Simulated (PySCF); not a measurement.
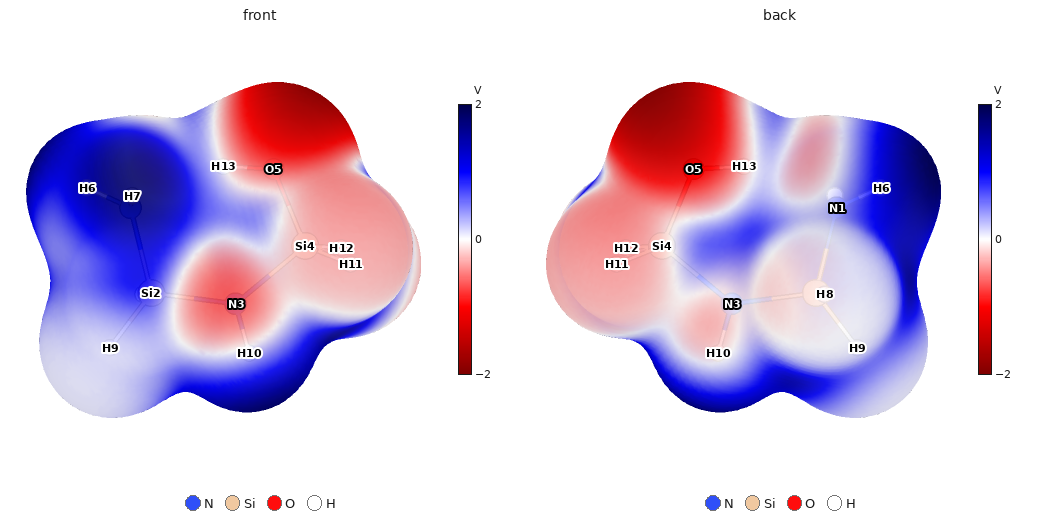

Figure. H8N2OSi2. The electrostatic potential painted on the density surface at 0.002 e/bohr³, seen from the front and from behind; red is negative and blue positive.

Geometry: GFN2-xTB.

These are results of PBE0/pcSseg-1, SCF density, gas phase, non-relativistic (PySCF), not measurements.

```xyz
13

N     1.3701    0.1129    1.0866
Si    1.0572   -0.8910   -0.2980
N    -0.2639   -0.1236   -1.0955
Si   -1.6943    0.5801   -0.3882
O    -1.3816    0.8738    1.1691
H     1.9937   -0.2549    1.7877
H     1.6191    1.0722    0.8968
H     0.7579   -2.1986    0.2939
H     2.1355   -0.9795   -1.2910
H    -0.3350   -0.3131   -2.0798
H    -2.8259   -0.3461   -0.4695
H    -1.9414    1.8372   -1.0973
H    -0.4957    0.6312    1.4674
```

Which sites attract a positive test charge, and which a negative one?

A positive charge is drawn to the negative regions and a negative charge to the positive ones. The most negative region (about −1.8 V) lies over O5, the most positive (about +1.9 V) over H6. O5 is a likely acceptor of a hydrogen bond.

How polar is the molecule by this calculation?

Its dipole moment is 2.99 D.

Timing: the PBE0/pcSseg-1 NMR shielding run behind this (13 atoms in its input) needed 17 s of wall time on one thread (processor not recorded).
